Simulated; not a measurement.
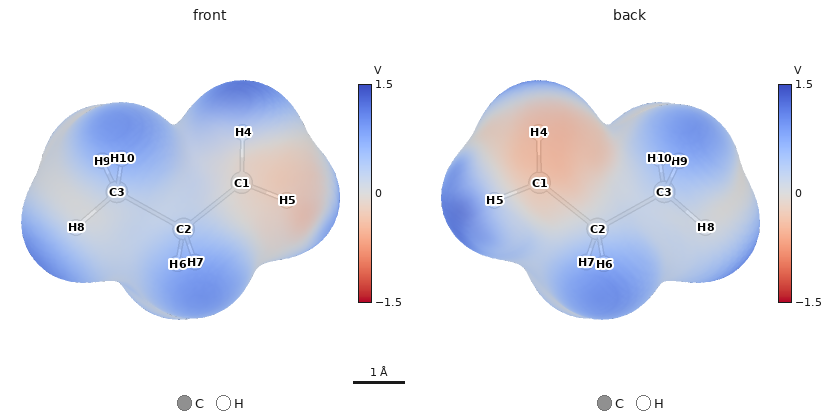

Figure. C3H7 (SMILES [CH2]CC) (doublet). The electrostatic potential painted on the density surface at 0.004 e/bohr³, seen from the front and from behind; red is negative and blue positive.

Geometry: B3LYP-D3(BJ)/6-311G**.

Theory: isolated molecule in a Gaussian basis; Kohn-Sham density functional theory, functional PBE0.

Input file:

```
crystal:
  periodic: [false, false, false]
  atoms:
    - {symbol: C, position_ang: [-0.296028, -0.602559, 1.966439]}
    - {symbol: C, position_ang: [-1.731983, -0.785698, 1.618931]}
    - {symbol: C, position_ang: [-2.216823, 0.149222, 0.504543]}
    - {symbol: H, position_ang: [0.186214, 0.358493, 1.828604]}
    - {symbol: H, position_ang: [0.254659, -1.374034, 2.490415]}
    - {symbol: H, position_ang: [-1.916002, -1.830162, 1.337255]}
    - {symbol: H, position_ang: [-2.357459, -0.621785, 2.514129]}
    - {symbol: H, position_ang: [-3.278968, 0.000109, 0.294629]}
    - {symbol: H, position_ang: [-1.659848, -0.024721, -0.419810]}
    - {symbol: H, position_ang: [-2.074926, 1.196568, 0.786914]}
basis:
  gaussian:
    orbitals: def2-TZVPD
magnetization:
  spin_polarized: true
  initial_magnetization: 1
hamiltonian:
  xc: pbe0
output:
  forces: true
  orbitals: {seedname: orbitals}
```

Run with:

```sh
dft run input.yaml --threads 2 --pin off --max-ram 4350MiB --events-out events.jsonl --progress --plain --runs-dir runs
```

**Where is the surface potential most negative and most positive?**

The most negative region (about −0.5 V) lies over the π face of C1, the most positive (about +1.2 V) over H4 and H5.

**How polar is the molecule by this calculation?**

Its dipole moment is 0.34 D.

Run time: the run behind this (10 atoms in its input) took 14 s of wall time on 2 threads of AMD EPYC (Zen 3). The host was shared, so the time is rough. The program was a development build.
